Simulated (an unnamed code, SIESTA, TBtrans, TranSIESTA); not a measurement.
# BN in line between two Au chains (relaxed at zero bias, lead layers held): electron transport, part 4 of 5

A study of how the conductance of BN in line between two Au chains (relaxed at zero bias, lead layers held) changes with the level of theory. The current runs along the third cell vector; the first and last atoms are layers of the leads.

SIESTA 5.4.2, the unnamed code, TranSIESTA 5.4.2 and TBtrans 5.4.2; PBE, numerical atomic orbitals (DZP), PseudoDojo norm-conserving files converted to PSML; other levels are named step by step (the session's first sound run).

So far, conductance (G₀): step 6 (transmission at zero bias, case PBE, DZP) 0.473. Also open channels of the lead: step 6 1.000.

## Step 8: Transmission at zero bias, case periodic cell

This step: PBE, numerical atomic orbitals (DZP), PseudoDojo norm-conserving files converted to PSML; Hamiltonian of the periodic cell between leads' self-energies (TBtrans 5.4.2).

File TBT.fdf:

```
TS.Voltage 0 eV
TBT.HS DEV.TSHS
%block TBT.k
  1 0 0 0.0
  0 1 0 0.0
  0 0 1 0.0
%endblock TBT.k
%block TBT.Contour.line
  from -2.0125 eV to 2.0125 eV
  delta 0.025 eV
  method mid-rule
%endblock TBT.Contour.line
TBT.T.Bulk true
TBT.DOS.Gf true
TBT.T.Eig 3
TBT.Elecs.Eta 0.0001 eV
TBT.DOS.A true
TBT.Current.Orb true
%include DEV.fdf
```

Launch:

```console
OMP_NUM_THREADS=1 mpirun -n 2 tbtrans TBT.fdf > periodic.tbt0.out
```

The program printed:

```text
[set-up: chosen lines alone; mixer, timer, moment and ruler lines and repeats of a warning are left out throughout]
                           *  WELCOME TO TBtrans  *
reinit: Reading from file TBT.fdf
reinit: System Label: DEV
tbt: Number of transport k-points = 1
tbt: Electronic temperature (reference)             =  300.0000 K
tbt: No applied bias
tbt:           >> Electrodes <<
tbt: >> Left
tbt:   Chemical shift                               =    0.000000 eV
tbt:   Electronic temperature                       =  300.000000 K
[...]
tbt:   Chemical shift                               =    0.000000 eV
tbt:   Electronic temperature                       =  300.000000 K
tbt:   Electrode self-energy imaginary Eta          =  0.1000E-03 eV
ts:              >> TBtrans contour <<
 Left principal cell is perfect!
 Right principal cell is perfect!
Region (6): [A]-device
  [ 4 -- 9 ]
  [ 1 -- 3 ]
  [ 4 -- 5 ]
  [ 10 -- 12 ]
  [ 8 -- 9 ]
Region (4): [TRI] device region
tbt: Estimated file size of DEV.TBT.nc: 4.441 MB
[...]
Currents (ensure entire Fermi function window):
Left -> Right, V [V] / I [A]:  0.00000     V /  0.00000     A
Left -> Right, V [V] / P [W]:  0.00000     V /  0.00000     W
```

One spin. Table of transmission by energy, zero at the Fermi level:

| energy (eV) | transmission |
| --- | --- |
| -2.000 | 0.549 |
| -1.800 | 0.502 |
| -1.600 | 0.460 |
| -1.400 | 0.444 |
| -1.200 | 0.519 |
| -1.075 | 0.933 |
| -1.000 | 0.722 |
| -0.800 | 0.865 |
| -0.600 | 0.947 |
| -0.575 | 0.949 |
| -0.400 | 0.913 |
| -0.200 | 0.894 |
| 0.000 | 0.215 |
| 0.200 | 0.147 |
| 0.400 | 0.113 |
| 0.600 | 0.0931 |
| 0.800 | 0.0807 |
| 1.000 | 0.0723 |
| 1.200 | 0.0664 |
| 1.400 | 0.0618 |
| 1.600 | 0.0582 |
| 1.800 | 0.0551 |
| 2.000 | 0.0524 |

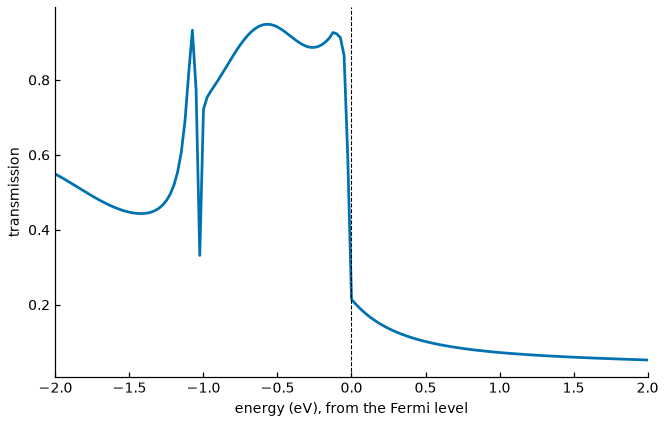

Transmission, plotted against energy.

The conductance is 0.400 G0, 15 % under that of the case PBE, DZP. That is a thermal mean; T at the Fermi level itself gives 0.215 G0. The thermopower is positive, since T(E) falls through the Fermi level.

## Step 9: The junction at zero bias, case basis DZ

This step: PBE, numerical atomic orbitals (DZ), PseudoDojo norm-conserving files converted to PSML; open system by non-equilibrium Green functions (TranSIESTA 5.4.2).

Changed here: basis DZ. A smaller basis is cheaper as a rule and a larger one more complete; the conductance shows what that is worth. The electrode was run again at this level first.

File DEV.fdf:

```
SystemLabel DEV
NumberOfAtoms 12
NumberOfSpecies 3
%block ChemicalSpeciesLabel
  1 79 Au
  2 5 B
  3 7 N
%endblock ChemicalSpeciesLabel
LatticeConstant 1.0 Ang
%block LatticeVectors
  9.000000 0.000000 0.000000
  0.000000 9.000000 0.000000
  0.000000 0.000000 28.625000
%endblock LatticeVectors
AtomicCoordinatesFormat Ang
%block AtomicCoordinatesAndAtomicSpecies
  4.500000 4.500000 1.300000 1
  4.500000 4.500000 3.900000 1
  4.500000 4.500000 6.500000 1
  4.500000 4.500000 9.090996 1
  4.500000 4.500000 11.763520 1
  4.500000 4.500000 13.712372 2
  4.500000 4.500000 15.020248 3
  4.500000 4.500000 16.943531 1
  4.500000 4.500000 19.514649 1
  4.500000 4.500000 22.125000 1
  4.500000 4.500000 24.725000 1
  4.500000 4.500000 27.325000 1
%endblock AtomicCoordinatesAndAtomicSpecies
XC.Functional GGA
XC.Authors PBE
PAO.BasisSize DZ
PAO.EnergyShift 0.01 Ry
PAO.SplitNorm 0.15
Mesh.Cutoff 300 Ry
ElectronicTemperature 300 K
Spin non-polarized
MaxSCFIterations 200
SCF.MustConverge true
SCF.DM.Tolerance 0.002
SCF.H.Tolerance 0.03 eV
TS.SCF.DM.Tolerance 0.0001
TS.SCF.H.Tolerance 2.205e-04 Ry
SCF.Mixer.Method Pulay
SCF.Mixer.Weight 0.1
SCF.Mixer.History 10
WriteMullikenPop 1
%block kgrid.MonkhorstPack
  1 0 0 0.0
  0 1 0 0.0
  0 0 6 0.0
%endblock kgrid.MonkhorstPack
%block TS.Elecs
  Left
  Right
%endblock TS.Elecs
%block TS.Elec.Left
  HS ELEC.TSHS
  DM-init bulk
  chemical-potential Left
  semi-inf-direction -A3
  electrode-position 1
  bulk true
  Eta 0.0001 eV
  Out-of-core true
  tbt.Out-of-core false
%endblock TS.Elec.Left
%block TS.Elec.Right
  HS ELEC.TSHS
  DM-init bulk
  chemical-potential Right
  semi-inf-direction +A3
  electrode-position end -1
  bulk true
  Eta 0.0001 eV
  Out-of-core true
  tbt.Out-of-core false
%endblock TS.Elec.Right
%block TS.ChemPots
  Left
  Right
%endblock TS.ChemPots
%block TS.ChemPot.Left
  mu V/2
  contour.eq
    begin
      C-Left
      T-Left
    end
%endblock TS.ChemPot.Left
%block TS.Contour.C-Left
  part circle
  from -130.0 eV + V/2 to -10 kT + V/2
  points 40
  method g-legendre
%endblock TS.Contour.C-Left
%block TS.Contour.T-Left
  part tail
  from prev to inf
  points 10
  method g-fermi
%endblock TS.Contour.T-Left
%block TS.ChemPot.Right
  mu -V/2
  contour.eq
    begin
      C-Right
      T-Right
    end
%endblock TS.ChemPot.Right
%block TS.Contour.C-Right
  part circle
  from -130.0 eV - V/2 to -10 kT - V/2
  points 40
  method g-legendre
%endblock TS.Contour.C-Right
%block TS.Contour.T-Right
  part tail
  from prev to inf
  points 10
  method g-fermi
%endblock TS.Contour.T-Right
TS.Elecs.Neglect.Principal true
TS.Contours.Eq.Pole 2.5 eV
%block TS.Contours.nEq
  neq
%endblock TS.Contours.nEq
%block TS.Contour.nEq.neq
  part line
  from -|V|/2 - 5 kT to |V|/2 + 5 kT
  delta 0.02 eV
  method mid-rule
%endblock TS.Contour.nEq.neq
SaveElectrostaticPotential true
DM.UseSaveDM true
SolutionMethod transiesta
TS.Voltage 0 eV
TS.SCF.dQ.Converge false
TS.Contours.nEq.Eta 0.005 eV
```

Launch:

```console
OMP_NUM_THREADS=1 mpirun -n 2 siesta DEV.fdf > dz.scf0.out
```

The program printed:

```text
[...]
initatomlists: Number of atoms, orbitals, and projectors:     12   176   266
siesta: k-grid: Number of k-points = 4
ts: Voltage                                         =    0.0000 Volts
Attempting to read DM, EDM from TSDE file... Failed...
Attempting to read DM from file... Failed...
InitMesh: MESH = 96 x 96 x 300 = 2764800
[...]
iscf     Eharris(eV)        E_KS(eV)     FreeEng(eV)     dDmax    Ef(eV) dHmax(eV)
[...]
ts-scf:   13   -48078.480609   -48078.448630   -48078.448630  0.000864 -5.102086  0.007149
[...]
ts-q:    83.860    56.763     0.248    56.763     0.164  0.340E-01
ts-scf:   16   -48078.443183   -48078.445454   -48078.445454  0.000069 -5.102086  0.000284
[...]
SCF Convergence by DM+H criterion
max |DM_out - DM_in|         :     0.0000694723
max |H_out - H_in|      (eV) :     0.0002839408
     Q(TS) - Q(dev)          :     0.0339656055
SCF cycle converged after 16 iterations
Total charge                  [Q]  :    198.03397
Excess charge                [dQ]  :  3.39656E-02
siesta:         Total =  -40640.629214
siesta:         Fermi =      -5.102086
dhscf: Vacuum level (max, mean) =    0.605906    0.217644 eV
Job completed
```

The open region is not held to a fixed charge; it ends 0.034 electron over neutrality, which can shift levels.

## Step 10: Transmission at zero bias, case basis DZ

This step: PBE, numerical atomic orbitals (DZ), PseudoDojo norm-conserving files converted to PSML; open system by non-equilibrium Green functions (TBtrans 5.4.2).

Edit TBT.fdf of step 8 so:

```diff
@@ -1,3 +1,2 @@
 TS.Voltage 0 eV
-TBT.HS DEV.TSHS
 %block TBT.k
```

Launch:

```console
OMP_NUM_THREADS=1 mpirun -n 2 tbtrans TBT.fdf > dz.tbt0.out
```

The program printed:

```text
[set-up: chosen lines alone; mixer, timer, moment and ruler lines and repeats of a warning are left out throughout]
                           *  WELCOME TO TBtrans  *
reinit: Reading from file TBT.fdf
reinit: System Label: DEV
tbt: Number of transport k-points = 1
tbt: Electronic temperature (reference)             =  300.0000 K
tbt: No applied bias
tbt:           >> Electrodes <<
tbt: >> Left
tbt:   Chemical shift                               =    0.000000 eV
tbt:   Electronic temperature                       =  300.000000 K
[...]
tbt:   Chemical shift                               =    0.000000 eV
tbt:   Electronic temperature                       =  300.000000 K
tbt:   Electrode self-energy imaginary Eta          =  0.1000E-03 eV
ts:              >> TBtrans contour <<
 Left principal cell is perfect!
 Right principal cell is perfect!
Region (6): [A]-device
  [ 4 -- 9 ]
  [ 1 -- 3 ]
  [ 4 -- 5 ]
  [ 10 -- 12 ]
  [ 8 -- 9 ]
Region (4): [TRI] device region
tbt: Estimated file size of DEV.TBT.nc: 2.511 MB
[...]
Currents (ensure entire Fermi function window):
Left -> Right, V [V] / I [A]:  0.00000     V /  0.00000     A
Left -> Right, V [V] / P [W]:  0.00000     V /  0.00000     W
```

One spin. The transmission by energy, zero at the Fermi level:

| energy (eV) | transmission |
| --- | --- |
| -2.0000 | 0.340 |
| -1.7500 | 0.367 |
| -1.5000 | 0.420 |
| -1.3000 | 0.653 |
| -1.2500 | 0.438 |
| -1.1500 | 1.13 |
| -1.0000 | 0.672 |
| -0.7500 | 0.644 |
| -0.5000 | 0.753 |
| -0.2500 | 0.995 |
| 0.0000 | 0.187 |
| 0.2500 | 0.118 |
| 0.5000 | 0.0864 |
| 0.7500 | 0.0703 |
| 1.0000 | 0.0610 |
| 1.2500 | 0.0553 |
| 1.5000 | 0.0515 |
| 1.7500 | 0.0490 |
| 2.0000 | 0.0474 |

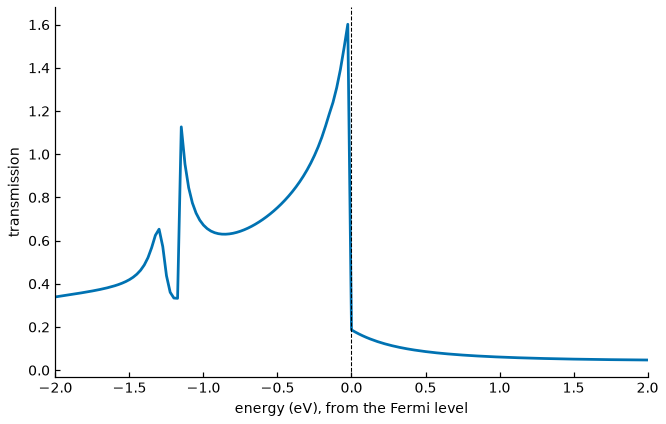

Transmission against energy.

The conductance is 0.636 G0, 35 % over that of the case PBE, DZP. That is a thermal mean; T at the Fermi level itself gives 0.187 G0.

## Step 11: Self-consistent junction, 0 V, case basis TZP

This step: PBE, numerical atomic orbitals (TZP), PseudoDojo norm-conserving files converted to PSML; open system by non-equilibrium Green functions (TranSIESTA 5.4.2).

Changed here: basis TZP. A smaller basis is cheaper as a rule and a larger one more complete; the conductance shows what that is worth. The electrode was run again at this level first.

Edit DEV.fdf of step 9 so:

```diff
@@ -31,3 +31,3 @@
 XC.Authors PBE
-PAO.BasisSize DZ
+PAO.BasisSize TZP
 PAO.EnergyShift 0.01 Ry
```

Launch:

```console
OMP_NUM_THREADS=1 mpirun -n 2 siesta DEV.fdf > tzp.scf0.out
```

The program printed:

```text
[...]
initatomlists: Number of atoms, orbitals, and projectors:     12   284   266
siesta: k-grid: Number of k-points = 4
ts: Voltage                                         =    0.0000 Volts
Attempting to read DM, EDM from TSDE file... Failed...
Attempting to read DM from file... Failed...
InitMesh: MESH = 96 x 96 x 300 = 2764800
[...]
iscf     Eharris(eV)        E_KS(eV)     FreeEng(eV)     dDmax    Ef(eV) dHmax(eV)
[...]
ts-scf:   11   -48039.440739   -48039.375016   -48039.375016  0.001616 -5.342122  0.030135
[...]
ts-q:    83.580    56.551     0.468    56.551     0.425  0.251E-01
ts-scf:   14   -48039.356445   -48039.359507   -48039.359507  0.000068 -5.342122  0.001578
[...]
SCF Convergence by DM+H criterion
max |DM_out - DM_in|         :     0.0000683062
max |H_out - H_in|      (eV) :     0.0015776902
     Q(TS) - Q(dev)          :     0.0251279925
SCF cycle converged after 14 iterations
Total charge                  [Q]  :    198.02513
Excess charge                [dQ]  :  2.51280E-02
siesta:         Total =  -40650.425187
siesta:         Fermi =      -5.342122
dhscf: Vacuum level (max, mean) =    0.614837    0.205998 eV
Job completed
```

The open region is not held to a fixed charge; it ends 0.025 electron over neutrality, which is small.

## Step 12: T(E) at 0 V, case basis TZP

This step: PBE, numerical atomic orbitals (TZP), PseudoDojo norm-conserving files converted to PSML; open system by non-equilibrium Green functions (TBtrans 5.4.2).

TBT.fdf is that of step 10.

Launch:

```console
OMP_NUM_THREADS=1 mpirun -n 2 tbtrans TBT.fdf > tzp.tbt0.out
```

The program printed:

```text
[set-up: chosen lines alone; mixer, timer, moment and ruler lines and repeats of a warning are left out throughout]
                           *  WELCOME TO TBtrans  *
reinit: Reading from file TBT.fdf
reinit: System Label: DEV
tbt: Number of transport k-points = 1
tbt: Electronic temperature (reference)             =  300.0000 K
tbt: No applied bias
tbt:           >> Electrodes <<
tbt: >> Left
tbt:   Chemical shift                               =    0.000000 eV
tbt:   Electronic temperature                       =  300.000000 K
[...]
tbt:   Chemical shift                               =    0.000000 eV
tbt:   Electronic temperature                       =  300.000000 K
tbt:   Electrode self-energy imaginary Eta          =  0.1000E-03 eV
ts:              >> TBtrans contour <<
 Left principal cell is perfect!
 Right principal cell is perfect!
Region (6): [A]-device
  [ 4 -- 9 ]
  [ 1 -- 3 ]
  [ 4 -- 5 ]
  [ 10 -- 12 ]
  [ 8 -- 9 ]
Region (3): [TRI] device region
tbt: Estimated file size of DEV.TBT.nc: 7.648 MB
[...]
Currents (ensure entire Fermi function window):
Left -> Right, V [V] / I [A]:  0.00000     V /  0.00000     A
Left -> Right, V [V] / P [W]:  0.00000     V /  0.00000     W
```

One spin. Transmission against energy, zero at the Fermi level:

| energy (eV) | transmission |
| --- | --- |
| -2.0000 | 0.532 |
| -1.7500 | 0.495 |
| -1.5000 | 0.464 |
| -1.2500 | 0.502 |
| -1.0750 | 0.885 |
| -1.0000 | 1.03 |
| -0.7500 | 0.873 |
| -0.5000 | 0.939 |
| -0.2500 | 0.985 |
| -0.0750 | 1.09 |
| 0.0000 | 0.226 |
| 0.2500 | 0.135 |
| 0.5000 | 0.0966 |
| 0.7500 | 0.0776 |
| 1.0000 | 0.0669 |
| 1.2500 | 0.0603 |
| 1.5000 | 0.0558 |
| 1.7500 | 0.0525 |
| 2.0000 | 0.0499 |

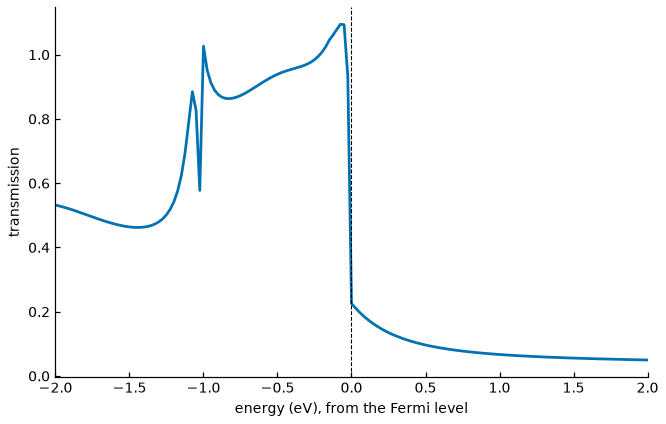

Transmission against energy.

The conductance is 0.500 G0, 5.7 % over that of the case PBE, DZP. That is a thermal mean; T at the Fermi level itself gives 0.226 G0.

## Step 13: Self-consistent junction, 0 V, case energy shift 0.02 Ry

This step: PBE, numerical atomic orbitals (DZP), PseudoDojo norm-conserving files converted to PSML; open system by non-equilibrium Green functions (TranSIESTA 5.4.2).

Changed here: energy shift 0.02 Ry. The energy shift sets how far the orbitals reach: a smaller one gives longer tails, which matter for tunnelling. The electrode was run again at this level first.

Edit DEV.fdf of step 11 so:

```diff
@@ -31,4 +31,4 @@
 XC.Authors PBE
-PAO.BasisSize TZP
-PAO.EnergyShift 0.01 Ry
+PAO.BasisSize DZP
+PAO.EnergyShift 0.02 Ry
 PAO.SplitNorm 0.15
```

Launch:

```console
OMP_NUM_THREADS=1 mpirun -n 2 siesta DEV.fdf > short.scf0.out
```

The program printed:

```text
[...]
initatomlists: Number of atoms, orbitals, and projectors:     12   216   266
siesta: k-grid: Number of k-points = 4
ts: Voltage                                         =    0.0000 Volts
Attempting to read DM, EDM from TSDE file... Failed...
Attempting to read DM from file... Failed...
InitMesh: MESH = 96 x 96 x 300 = 2764800
[...]
iscf     Eharris(eV)        E_KS(eV)     FreeEng(eV)     dDmax    Ef(eV) dHmax(eV)
[...]
ts-scf:   11   -48054.276434   -48054.213878   -48054.213878  0.001621 -4.579330  0.149464
[...]
ts-q:    83.596    56.558     0.457    56.558     0.414  0.250E-01
ts-scf:   14   -48054.155680   -48054.155638   -48054.155638  0.000055 -4.579330  0.000678
[...]
SCF Convergence by DM+H criterion
max |DM_out - DM_in|         :     0.0000554494
max |H_out - H_in|      (eV) :     0.0006783997
     Q(TS) - Q(dev)          :     0.0250333811
SCF cycle converged after 14 iterations
Total charge                  [Q]  :    198.02503
Excess charge                [dQ]  :  2.50334E-02
siesta:         Total =  -40629.306633
siesta:         Fermi =      -4.579330
dhscf: Vacuum level (max, mean) =    0.782892    0.231341 eV
Job completed
```

The open region is not held to a fixed charge; it ends 0.025 electron over neutrality, which is small.

## Step 14: T(E) at 0 V, case energy shift 0.02 Ry

This step: PBE, numerical atomic orbitals (DZP), PseudoDojo norm-conserving files converted to PSML; open system by non-equilibrium Green functions (TBtrans 5.4.2).

TBT.fdf is that of step 12.

Launch:

```console
OMP_NUM_THREADS=1 mpirun -n 2 tbtrans TBT.fdf > short.tbt0.out
```

The program printed:

```text
[set-up: chosen lines alone; mixer, timer, moment and ruler lines and repeats of a warning are left out throughout]
                           *  WELCOME TO TBtrans  *
reinit: Reading from file TBT.fdf
reinit: System Label: DEV
tbt: Number of transport k-points = 1
tbt: Electronic temperature (reference)             =  300.0000 K
tbt: No applied bias
tbt:           >> Electrodes <<
tbt: >> Left
tbt:   Chemical shift                               =    0.000000 eV
tbt:   Electronic temperature                       =  300.000000 K
[...]
tbt:   Chemical shift                               =    0.000000 eV
tbt:   Electronic temperature                       =  300.000000 K
tbt:   Electrode self-energy imaginary Eta          =  0.1000E-03 eV
ts:              >> TBtrans contour <<
 Left principal cell is perfect!
 Right principal cell is perfect!
Region (6): [A]-device
  [ 4 -- 9 ]
  [ 1 -- 3 ]
  [ 4 -- 5 ]
  [ 10 -- 12 ]
  [ 8 -- 9 ]
Region (4): [TRI] device region
tbt: Estimated file size of DEV.TBT.nc: 4.207 MB
[...]
Currents (ensure entire Fermi function window):
Left -> Right, V [V] / I [A]:  0.00000     V /  0.00000     A
Left -> Right, V [V] / P [W]:  0.00000     V /  0.00000     W
```

One spin. Table of transmission by energy, zero at the Fermi level:

| energy (eV) | transmission |
| --- | --- |
| -2.000 | 0.492 |
| -1.800 | 0.497 |
| -1.600 | 0.496 |
| -1.400 | 0.511 |
| -1.200 | 0.610 |
| -1.100 | 0.777 |
| -1.000 | 1.32 |
| -0.800 | 1.03 |
| -0.600 | 1.03 |
| -0.400 | 1.13 |
| -0.200 | 1.33 |
| -0.025 | 1.56 |
| 0.000 | 1.49 |
| 0.200 | 0.162 |
| 0.400 | 0.120 |
| 0.600 | 0.0976 |
| 0.800 | 0.0841 |
| 1.000 | 0.0753 |
| 1.200 | 0.0692 |
| 1.400 | 0.0647 |
| 1.600 | 0.0612 |
| 1.800 | 0.0583 |
| 2.000 | 0.0557 |

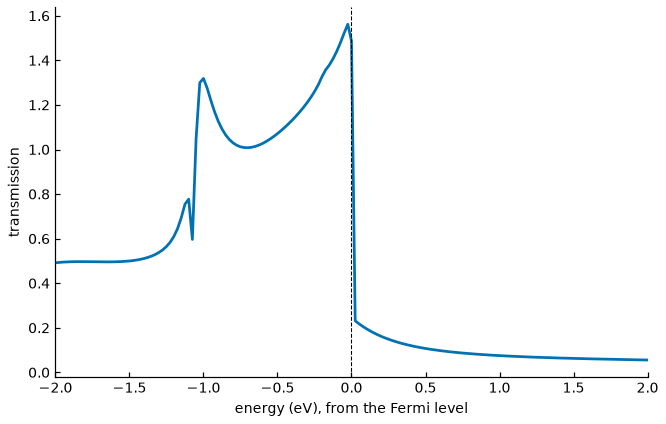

Transmission against energy.

The conductance is 0.975 G0, 2.1 times that of the case PBE, DZP. That is a thermal mean; T at the Fermi level itself gives 1.49 G0.

(Continued in part 5 of 5.)

[Logs are printed without paths, hosts, clocks, repeated set-up lines and the standing remarks that a program may print on its own settings, such as how far it seeks lower states.]

[Hosts, paths, dates, database ids (printed as entryN), source tags and the programs' standing remarks are cut or masked in the printed files.]

[The hand estimate by Mott's formula is printed only where it lies within 25 % of the full integral.]
